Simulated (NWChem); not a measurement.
Single-point calculation of SnH₃OF (charge +1) (part 1 of 2)

- system: SnH₃OF, charge +1, multiplicity 2
- method: TPSSh/def2-SVP, UKS, core potentials def2-SVP (NWChem 7.3.0)

The run did not end well. The geometry is that of the parent species in another charge or spin state. The geometry comes from this level: PBE0-D4/def2-TZVP.

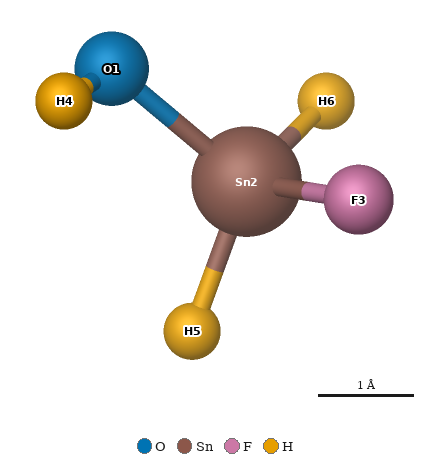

The structure (ball-and-stick view, seen at a tilt; atoms are numbered from 1 in the order of the input). Sticks mark near contacts. Bond lengths as drawn: F–Sn 1.92 Å, H–O 0.96 Å, H–Sn 1.69 to 1.70 Å and O–Sn 1.95 Å.

**Input**
```
start geom
title "FH3OSn"
memory 2200 mb
charge 1

geometry units angstroms noautosym nocenter noautoz
 O    -1.414400   -0.333000   -0.425000
 Sn    0.302300    0.255900    0.283700
 F     1.409100   -1.315100    0.302100
 H    -1.368600   -0.685700   -1.316700
 H     1.096100    1.317100   -0.782100
 H     0.017500    0.696700    1.891900
end

basis spherical bse
 * library def2-SVP
end

ecp bse
 Sn library def2-SVP
end

dft
 xc xctpssh
 mult 2
 grid lebedev 35 6
 convergence energy 1e-08
 maxiter 100
 mulliken
 print low
end

task dft energy
```

Launched with:
```bash
nwchem geom.nw > geom.out
```

**The program's output**
```
Northwest Computational Chemistry Package (NWChem) 7.3.0
             --------------------------------------------------------

           Job information
           ---------------

    nwchem branch   = 7.3.0
    use scalapack   = T
    input           = geom.nw
    prefix          = geom.
    data base       = ./geom.db
    status          = startup
    nproc           =        1

           Memory information
           ------------------

    heap     =     72089600 doubles =      550.0 Mbytes
    stack    =     72089597 doubles =      550.0 Mbytes
    global   =    144179200 doubles =     1100.0 Mbytes (distinct from heap & stack)
    total    =    288358397 doubles =     2200.0 Mbytes
    verify   = yes
    hardfail = no

           Directory information
           ---------------------

  0 permanent = .
  0 scratch   = .

                                NWChem Input Module
                                -------------------

                                      FH3OSn
                                      ------

 Scaling coordinates for geometry "geometry" by  1.889725989
 (inverse scale =  0.529177249)

                             Geometry "geometry" -> ""
                             -------------------------

 Output coordinates in angstroms (scale by  1.889725989 to convert to a.u.)

  No.       Tag          Charge          X              Y              Z
 ---- ---------------- ---------- -------------- -------------- --------------
    1 O                    8.0000    -1.41440000    -0.33300000    -0.42500000
    2 Sn                  50.0000     0.30230000     0.25590000     0.28370000
    3 F                    9.0000     1.40910000    -1.31510000     0.30210000
    4 H                    1.0000    -1.36860000    -0.68570000    -1.31670000
    5 H                    1.0000     1.09610000     1.31710000    -0.78210000
    6 H                    1.0000     0.01750000     0.69670000     1.89190000

      Atomic Mass
      -----------

      O                 15.994910
      Sn               117.901800
      F                 18.998400
      H                  1.007825

 Effective nuclear repulsion energy (a.u.)     299.2208296646

            Nuclear Dipole moment (a.u.)
            ----------------------------
        X                 Y               Z
 ---------------- ---------------- ----------------
    30.6640166989    -0.7120487525    25.1276864701

            XYZ format geometry
            -------------------
     6
 geometry
 O                    -1.41440000    -0.33300000    -0.42500000
 Sn                    0.30230000     0.25590000     0.28370000
 F                     1.40910000    -1.31510000     0.30210000
 H                    -1.36860000    -0.68570000    -1.31670000
 H                     1.09610000     1.31710000    -0.78210000
 H                     0.01750000     0.69670000     1.89190000

 ==============================================================================
                                internuclear distances
 ------------------------------------------------------------------------------
       center one      |      center two      | atomic units |  angstroms
 ------------------------------------------------------------------------------
    2 Sn               |   1 O                |     3.68187  |     1.94836
    3 F                |   2 Sn               |     3.63171  |     1.92182
    4 H                |   1 O                |     1.81416  |     0.96001
    5 H                |   2 Sn               |     3.21375  |     1.70065
    6 H                |   2 Sn               |     3.19678  |     1.69166
 ------------------------------------------------------------------------------
                         number of included internuclear distances:          5
 ==============================================================================

 ==============================================================================
                                 internuclear angles
 ------------------------------------------------------------------------------
        center 1       |       center 2       |       center 3       |  degrees
 ------------------------------------------------------------------------------
    2 Sn               |   1 O                |   4 H                |   114.01
    1 O                |   2 Sn               |   3 F                |   105.30
    1 O                |   2 Sn               |   5 H                |   111.83
    1 O                |   2 Sn               |   6 H                |   106.03
    3 F                |   2 Sn               |   5 H                |   104.32
    3 F                |   2 Sn               |   6 H                |   107.51
    5 H                |   2 Sn               |   6 H                |   120.78
 ------------------------------------------------------------------------------
                            number of included internuclear angles:          7
 ==============================================================================

 Summary of "ao basis" -> "" (spherical)
 ------------------------------------------------------------------------------
       Tag                 Description            Shells   Functions and Types
 ---------------- ------------------------------  ------  ---------------------
 *                          def2-SVP                  on all atoms

                 ECP       "ecp basis" -> "" (cartesian)
                -----
  [basis functions not shown]

                                 NWChem DFT Module
                                 -----------------

                                      FH3OSn

                      Basis "ao basis" -> "ao basis" (spherical)
                      -----
  [basis functions not shown]

 Summary of "ao basis" -> "ao basis" (spherical)
 ------------------------------------------------------------------------------
       Tag                 Description            Shells   Functions and Types
 ---------------- ------------------------------  ------  ---------------------
 O                          def2-SVP                 6       14   3s2p1d
 Sn                         def2-SVP                10       26   4s4p2d
 F                          def2-SVP                 6       14   3s2p1d
 H                          def2-SVP                 3        5   2s1p

  Caching 1-el integrals
   Time after variat. SCF:      0.9

     ---------------------------------------------
      Total Density - Mulliken Population Analysis
     ---------------------------------------------

    Atom       Charge   Shell Charges
 -----------   ------   -------------------------------------------------------
    1 O    8     8.96   1.99  1.17  0.63  3.30  1.86  0.00
    2 Sn  22    20.49   0.43  1.60  1.11  0.20  2.76  3.25  0.81  0.20  9.87  0.25
    3 F    9     9.74   1.99  1.21  0.76  3.76  2.02  0.00
    4 H    1     0.59   0.49  0.04  0.06
    5 H    1     0.61   0.39  0.21  0.01
    6 H    1     0.62   0.41  0.21  0.01

     --------------------------------------------
      Spin Density - Mulliken Population Analysis
     --------------------------------------------

    Atom       Charge   Shell Charges
 -----------   ------   -------------------------------------------------------
    1 O    8     0.03   0.00  0.00  0.00  0.03  0.01  0.00
    2 Sn  22     0.39   0.00 -0.00  0.00  0.00  0.02 -0.01  0.29  0.08  0.01  0.02
    3 F    9     0.01   0.00  0.00 -0.00  0.01  0.00  0.00
    4 H    1     0.00   0.00 -0.00  0.00
    5 H    1     0.29   0.18  0.10  0.00
    6 H    1     0.27   0.17  0.09  0.00
   Time prior to 1st pass:      0.9

           Memory utilization after 1st SCF pass:
           Heap Space remaining (MW):       38.38            38377808
          Stack Space remaining (MW):       72.09            72088820

   convergence    iter        energy       DeltaE   RMS-Dens  Diis-err    time
 ---------------- ----- ----------------- --------- --------- ---------  ------
 d= 0,ls=0.0,diis     1   -390.1862967794 -5.36D+02  4.33D-02  7.40D-01     2.2
                                                     3.88D-02  7.09D-01
 d= 0,ls=0.5,diis     2   -385.9751259880  4.21D+00  1.42D-02  8.69D+00     3.1
                                                     1.53D-02  8.26D+00
 d= 0,ls=0.5,diis     3   -388.7780935252 -2.80D+00  1.35D-02  3.34D+00     4.0
                                                     9.63D-03  2.94D+00
 d= 0,ls=0.5,diis     4   -389.8581923183 -1.08D+00  9.02D-03  1.34D+00     4.9
                                                     5.92D-03  1.03D+00
 d= 0,ls=0.5,diis     5   -390.2621558167 -4.04D-01  6.14D-03  5.32D-01     5.8
                                                     3.45D-03  3.52D-01
 d= 0,ls=0.5,diis     6   -390.4492899266 -1.87D-01  3.86D-03  1.59D-01     6.7
                                                     2.26D-03  9.85D-02
 d= 0,ls=0.5,diis     7   -390.5192408888 -7.00D-02  2.09D-03  3.70D-02     7.6
                                                     1.29D-03  2.26D-02
  Resetting Diis
 d= 0,ls=0.5,diis     8   -390.5384721712 -1.92D-02  1.13D-03  8.09D-03     8.5
                                                     7.41D-04  5.01D-03
 d= 0,ls=0.5,diis     9   -390.5436198664 -5.15D-03  7.89D-04  2.12D-03     9.4
                                                     6.17D-04  1.38D-03
 d= 0,ls=0.5,diis    10   -390.5453695198 -1.75D-03  3.74D-04  8.90D-04    10.3
                                                     3.35D-04  8.92D-04
 d= 0,ls=0.5,diis    11   -390.5460952069 -7.26D-04  1.90D-04  1.43D-04    11.3
                                                     2.63D-04  2.71D-04
 d= 0,ls=0.5,diis    12   -390.5464987053 -4.03D-04  1.05D-04  2.62D-05    12.2
                                                     2.44D-04  1.78D-04
 d= 0,ls=0.5,diis    13   -390.5468355854 -3.37D-04  6.77D-05  2.41D-05    13.1
                                                     2.33D-04  1.71D-04
 d= 0,ls=0.5,diis    14   -390.5471572030 -3.22D-04  3.64D-05  1.62D-05    14.0
                                                     2.16D-04  1.71D-04
 d= 0,ls=0.5,diis    15   -390.5474502389 -2.93D-04  2.08D-05  3.40D-05    15.0
                                                     2.01D-04  1.82D-04
 d= 0,ls=0.5,diis    16   -390.5477126770 -2.62D-04  1.22D-05  8.50D-05    15.9
                                                     1.91D-04  2.14D-04
 d= 0,ls=0.5,diis    17   -390.5479592954 -2.47D-04  1.62D-05  1.47D-04    16.8
                                                     1.80D-04  2.56D-04
 d= 0,ls=0.5,diis    18   -390.5481684201 -2.09D-04  2.50D-05  2.62D-04    17.8
                                                     1.63D-04  3.38D-04
 d= 0,ls=0.5,diis    19   -390.5483212630 -1.53D-04  3.77D-05  4.54D-04    18.7
                                                     1.41D-04  4.71D-04
 d= 0,ls=0.5,diis    20   -390.5483867332 -6.55D-05  3.79D-05  7.47D-04    19.7
                                                     1.28D-04  6.67D-04
 d= 0,ls=0.5,diis    21   -390.5484020665 -1.53D-05  3.41D-05  1.07D-03    20.6
                                                     1.20D-04  8.89D-04
 d= 0,ls=0.5,diis    22   -390.5483841849  1.79D-05  1.57D-05  1.38D-03    21.6
                                                     1.23D-04  1.11D-03
 d= 0,ls=0.5,diis    23   -390.5485051206 -1.21D-04  1.19D-05  1.42D-03    22.5
                                                     1.14D-04  1.19D-03
 d= 0,ls=0.5,diis    24   -390.5485417759 -3.67D-05  2.56D-05  1.63D-03    23.5
                                                     1.10D-04  1.34D-03
 d= 0,ls=0.5,diis    25   -390.5485521180 -1.03D-05  8.15D-06  1.90D-03    24.5
                                                     1.11D-04  1.56D-03
```

Cost: the NWChem run behind this (6 atoms in its input) lasted 98 s of wall time on one thread of AMD EPYC 7R43 (Zen 3). The host was shared with other jobs, which can slow a run.
